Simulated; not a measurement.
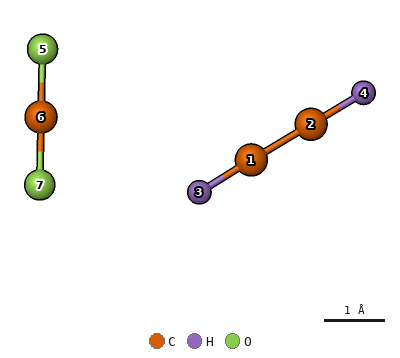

This is the input geometry for a relaxation of C3H2O2 (coarse preliminary run). Style: ball-and-stick. Shown face on.

Method: RKS PBE-D4/def2-SVP.

The input:
```yaml
crystal:
  periodic: [false, false, false]
  atoms:
    - {symbol: C, position_ang: [0.287000, -0.213100, -1.271500]}
    - {symbol: C, position_ang: [-0.275400, 0.222200, -2.230900]}
    - {symbol: H, position_ang: [0.793900, -0.605300, -0.439000]}
    - {symbol: H, position_ang: [-0.772000, 0.606200, -3.072600]}
    - {symbol: O, position_ang: [-0.780400, 0.837300, 2.431300]}
    - {symbol: C, position_ang: [-0.011800, -0.003400, 2.339100]}
    - {symbol: O, position_ang: [0.758700, -0.843900, 2.243500]}
basis:
  gaussian: {orbitals: def2-SVP}
hamiltonian: {xc: pbe, dispersion: d4}
relax: {f_tol: 0.03, max_steps: 250}
```

Command:
```bash
dft run in.yaml --threads 4 --pin off --events-out ev --progress --plain --max-ram 9574MiB
```

### What does the optimiser find from here?

The energy falls by 0.250 eV in 15 geometry steps. The largest force component goes from 2.7 to 0.018 eV/Å. The forces were under the threshold at step 4 (counted from 0), but the run went on from there. H4 moves most after the best rigid fit: 1.51 Å. By element the largest moves are H 1.51 Å, O 0.90 Å, C 0.78 Å. Some distances before and after: C1–H3 1.051 → 1.081 Å, C6–O7 1.144 → 1.174 Å, C1–C2 1.194 → 1.220 Å. The run took 6 s on 4 threads of Intel Xeon 6975P-C (shared host).

The structure at the end:

```xyz
7

C     0.6222   -0.5461   -1.2392
C    -0.2755    0.2527   -1.4498
H     1.4166   -1.2531   -1.0434
H    -1.0713    0.9608   -1.6370
O    -1.0969    0.9653    1.6022
C    -0.2299    0.1946    1.7833
O     0.6349   -0.5742    1.9839
```

The end point in the same view:

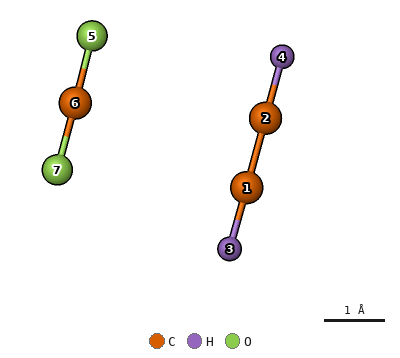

Limits of the set-up: the start holds two separate molecules, 2.7 Å apart at their closest, whose relative position is a soft coordinate.
